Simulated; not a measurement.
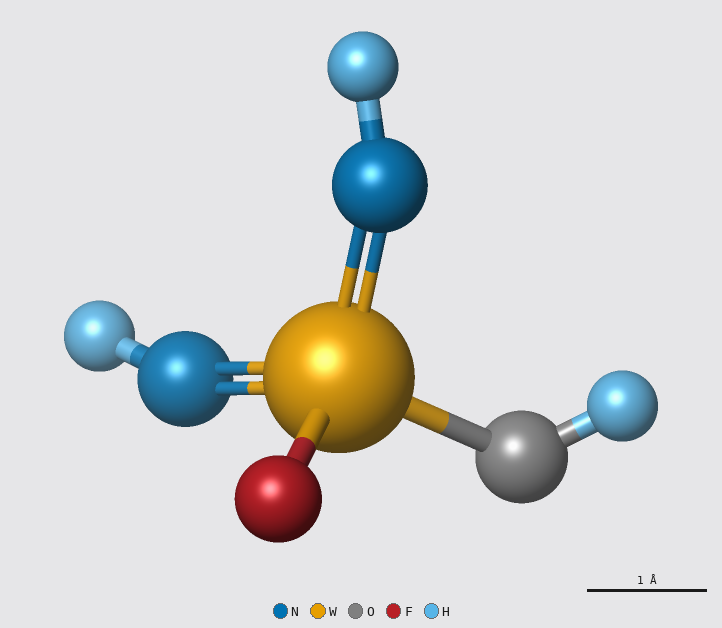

The structure as it stands in the input.

Input:

```yaml
crystal:
  periodic: [false, false, false]
  atoms:
    - {symbol: N, position_ang: [-1.093974, 0.980838, 0.453542]}
    - {symbol: W, position_ang: [0.105807, 0.043627, -0.400676]}
    - {symbol: N, position_ang: [1.636995, 0.059313, 0.432406]}
    - {symbol: O, position_ang: [-0.482379, -1.756174, -0.459253]}
    - {symbol: F, position_ang: [0.338132, 0.791377, -2.104535]}
    - {symbol: H, position_ang: [-1.420906, 1.575992, 1.198363]}
    - {symbol: H, position_ang: [2.311912, 0.283674, 1.145067]}
    - {symbol: H, position_ang: [-1.395598, -1.978647, -0.264914]}
basis:
  gaussian: {orbitals: def2-SVP}
hamiltonian: {xc: {name: PBE}, dispersion: d3bj}
md: {timestep: 2 fs, n_steps: 20, ensemble: nvt_nose_hoover, temperature: 700, initial_velocities: maxwell_boltzmann, seed: 150}
```

It was started with:

```sh
dft run in.yaml --threads 4 --pin off --events-out ev --progress --plain --max-ram 10444MiB
```

What the program printed (its end):

```
mean field -9609.11428524 eV, -353.1284366910 hartree, gradient 2.0e-5 eV, S^2 0.000000; 1 other end points of the search recorded, 0 dependent functions left out
the calculation of the forces begins
reference -9609.11435249 eV, -353.1284391624 hartree; 24, 24 occupied and 79, 79 virtual orbitals, 1116 factors
md step    20: t =    40.00 fs  T =   137.8 K  F+E_penalty+E_count = -9609.28193099 eV  E_kin = 0.106908 eV  conserved = -9609.18696964 eV  (33 SCF iters, 23 dispersion substeps)
Total energy: -9609.28199824 eV, -353.1346000299 hartree
Atom 0 at    -1.035157     0.908314     0.543279 Å, force    -1.617485     2.038607     2.930926 eV/Å
Atom 1 at     0.082583     0.028891    -0.434233 Å, force     0.347020     0.241444    -3.339605 eV/Å
Atom 2 at     1.570599     0.063729     0.415521 Å, force     1.239032    -0.141481     0.401575 eV/Å
Atom 3 at    -0.484735    -1.767486    -0.194725 Å, force     0.187592    -0.100300    -1.142106 eV/Å
Atom 4 at     0.541098     1.015212    -2.123606 Å, force    -0.816116    -1.117325     1.465406 eV/Å
Atom 5 at    -1.220043     1.390984     1.494338 Å, force     0.254836    -0.772394    -1.891909 eV/Å
Atom 6 at     2.118455     0.201979     1.237532 Å, force     0.818030     0.220132     0.904437 eV/Å
Atom 7 at    -0.850084    -2.117137     0.615294 Å, force    -0.412910    -0.368682     0.671275 eV/Å
Dipole moment:    -0.148388    -0.207701     0.817318 e Å
```

The run converged.

Time and hardware: the run behind this (8 atoms in its input) needed 24 s of wall time on 4 threads of Arm Neoverse V2. The host was shared with other jobs. The program was a development build.
